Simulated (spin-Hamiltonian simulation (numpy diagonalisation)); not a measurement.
# Cd⁺: a simulated EPR spectrum

The curve is the simulated first-derivative EPR signal of Cd⁺ (an ion with a single 5s electron) in a powder at 9.3 GHz. The parameters are chosen ones, not those of a real sample.

Parameters: spin S = 1/2; g = 1.9854; A(¹¹³Cd) = −10030, −10040 and −10190 MHz along x, y and z; three neighbouring Si atoms with an isotropic coupling of 22.4 MHz and a dipolar one of 0.0970 MHz to ²⁹Si; line width 2.2 mT from peak to peak.

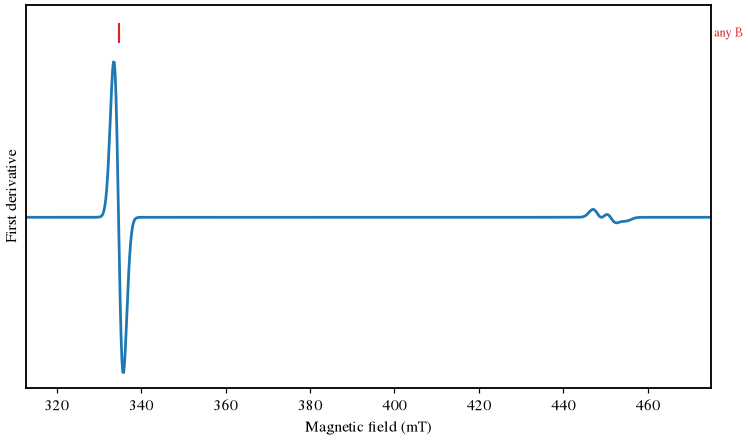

The mark above the curve shows the computed position, which hardly depends on the direction of the field, hyperfine splitting left out.

**Where do ¹¹³Cd atoms absorb, and why not evenly on both sides of 335 mT?** At 455.1 mT for a field along z. The hyperfine coupling of 10.1 GHz isn't small beside the microwave quantum of 9.3 GHz, so electron and nuclear spin don't follow the field separately. ¹¹¹Cd, whose coupling is 4 % smaller, absorbs at 451.5 mT.
